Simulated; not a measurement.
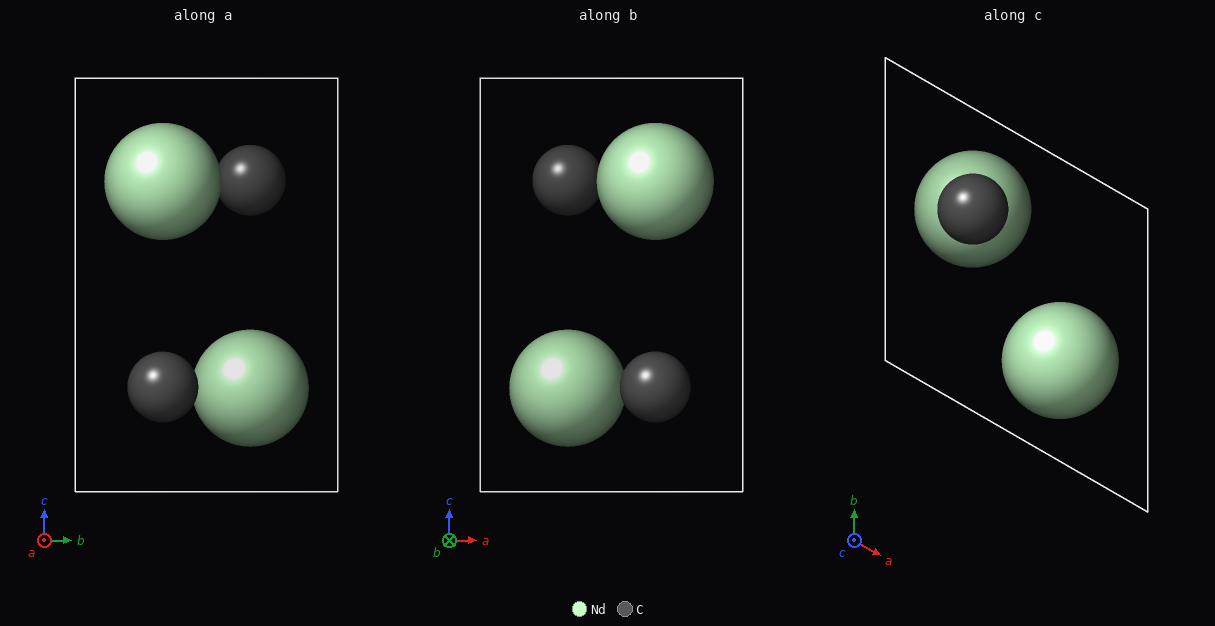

Structure drawing (spheres-only), viewed along the a axis, along the b axis and along the c axis. One unit cell is framed, with atoms on its boundary repeated.

Lattice parameters: a = 4.189 Å, b = 4.189 Å, c = 5.718 Å, α = 90.00°, β = 90.00°, γ = 120.00°. Put a along x and b in the xy plane.

Question: Write down what is shown as a POSCAR file, with free fractional coordinates to two decimals.

Answer:
```
Nd C
1.0
     4.189    0.000    0.000
    -2.095    3.628    0.000
     0.000    0.000    5.718
Nd C
2 2
Direct
  0.33 0.67 0.25
  0.67 0.33 0.75
  0.67 0.33 0.25
  0.33 0.67 0.75
```

It goes back to a structure type filled with these elements by a generator (whether the compound takes this form wasn't checked). It was relaxed with DFT PBE+U, scalar-relativistic, plane waves, PAW under a constraint or pressure on the cell, so some stress remains.

Timing: the PBE+U fixed-volume relaxation behind this (4 atoms in its input) took 2.2 min of wall time on 2 threads of Arm Neoverse V2, with a peak memory of 0.44 GiB. The host was shared, so the time is rough. The program was a development build.
